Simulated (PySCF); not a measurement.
**Frequency calculation of CoO2Br**

CoO2Br, computed with RKS-based PBE0, Co def2-TZVP, O def2-TZVP, Br def2-TZVP; non-relativistic Hamiltonian; density fitting (PySCF 2.14.0).

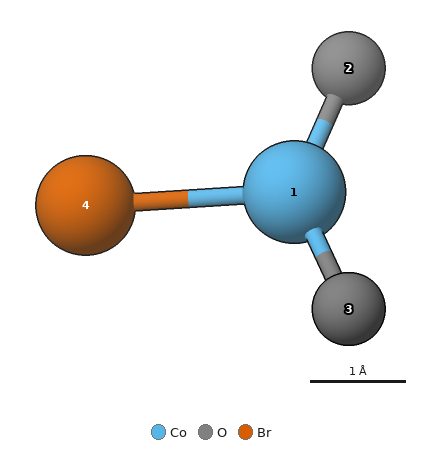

**Figure 1.** The structure as given in the input (ball-and-stick view, seen at a tilt; atoms are numbered from 1 in the order of the input). Sticks mark near contacts. Bond lengths as drawn: Br–Co 2.22 Å and Co–O 1.53 Å.

### Input file
```python
from pyscf import gto, scf, dft
mol = gto.M(atom='''
Co    -0.910680    -0.000000    -0.147731
O     -1.480997     1.413020    -0.240248
O     -1.480997    -1.413020    -0.240248
Br     1.280794     0.000000     0.207771''',
    basis={'Co': 'def2-TZVP', 'O': 'def2-TZVP', 'Br': 'def2-TZVP'},
    charge=0, spin=0)
mf = dft.RKS(mol, xc='PBE0')
mf.grids.atom_grid = (75, 302)
aux = {'Co': 'def2-universal-JKFIT', 'O': 'def2-universal-JKFIT', 'Br': 'def2-universal-JKFIT'}
mf = mf.density_fit(auxbasis=aux)
mf.conv_tol = 1e-09
mf.diis_space = 10
mf.max_cycle = 60
mf.verbose = 4
mf.kernel()
```

The script is an equivalent of the set-up of the self-consistent field. The run itself was carried out by a driver, which started from the orbitals of the step before it where there was one and computed the further properties.

Hardware: 4 threads of Arm Neoverse V1, 24 GiB of memory available, shared host.

Launch command:
```bash
OMP_NUM_THREADS=4 python axn.py task.json out
```

### What the program printed
```
init E= -4106.65448015439
  HOMO = -0.31755416215605  LUMO = -0.207385403373382  gap/eV = 2.99784
cycle= 1 E= -4106.65448015394  delta_E= 4.47e-10  |g|= 6.64e-05  |ddm|= 2.3e-05
  HOMO = -0.317551201461719  LUMO = -0.207371444465544  gap/eV = 2.99814
cycle= 2 E= -4106.65448013497  delta_E= 1.9e-08  |g|= 0.000434  |ddm|= 0.000126
  HOMO = -0.317554585323871  LUMO = -0.207381955436835  gap/eV = 2.99795
cycle= 3 E= -4106.65448015437  delta_E= -1.94e-08  |g|= 1.26e-05  |ddm|= 0.000107
  HOMO = -0.31755405210756  LUMO = -0.20738300801075  gap/eV = 2.99791
cycle= 4 E= -4106.65448015439  delta_E= -2e-11  |g|= 1.01e-06  |ddm|= 9.89e-06
  HOMO = -0.317554066082852  LUMO = -0.207383188854377  gap/eV = 2.99790
Extra cycle  E= -4106.6544801544  delta_E= -1.27e-11  |g|= 6.66e-06  |ddm|= 2.42e-06
converged SCF energy = -4106.6544801544
```

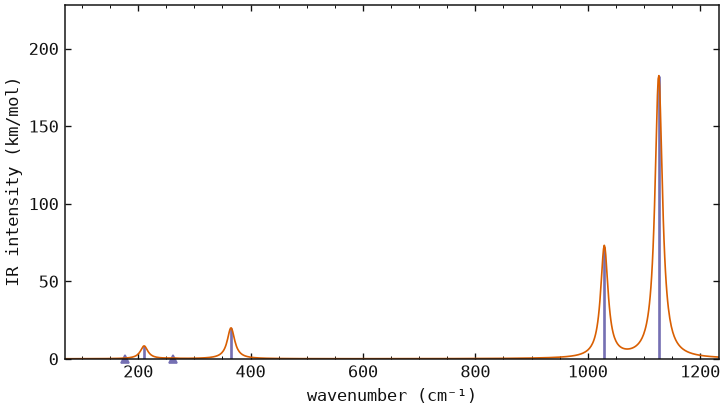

**Figure 2.** Harmonic infrared spectrum, unscaled: sticks (degenerate modes added up, dark ones marked on the axis) with a Lorentzian envelope of 16 cm⁻¹ full width, scaled to the tallest stick. 6 modes from 177 to 1126 cm⁻¹, none imaginary. The strongest line is at 1126 cm⁻¹ (183 km/mol). All modes, in cm⁻¹ (km/mol): 177 (0.0), 211 (8.3), 261 (0.2), 365 (20.0), 1030 (72), 1126 (183).

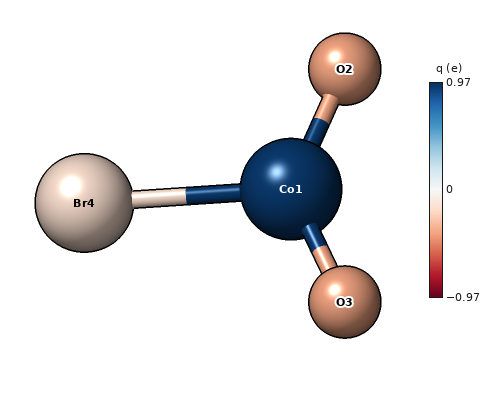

**Figure 3.** Mulliken charges, as the colour of each atom (ball-and-stick view, seen at a tilt; atoms are numbered from 1 in the order of the input; Mulliken charges depend strongly on the basis). By element: Co +0.93, O −0.39 and Br −0.15 e.

### Key numbers

| quantity | value |
| --- | --- |
| outcome | converged |
| total energy | −4106.654480 hartree |
| HOMO | −8.64 eV |
| LUMO | −5.64 eV |
| zero-point energy | 0.007221 hartree |
| dipole moment | 0.01 D |
| wavenumbers, lowest and highest | 177 and 1126 cm⁻¹ |
| wall time | 91 s (CPU time 4.3 min) |
| peak memory | 1.6 GiB |
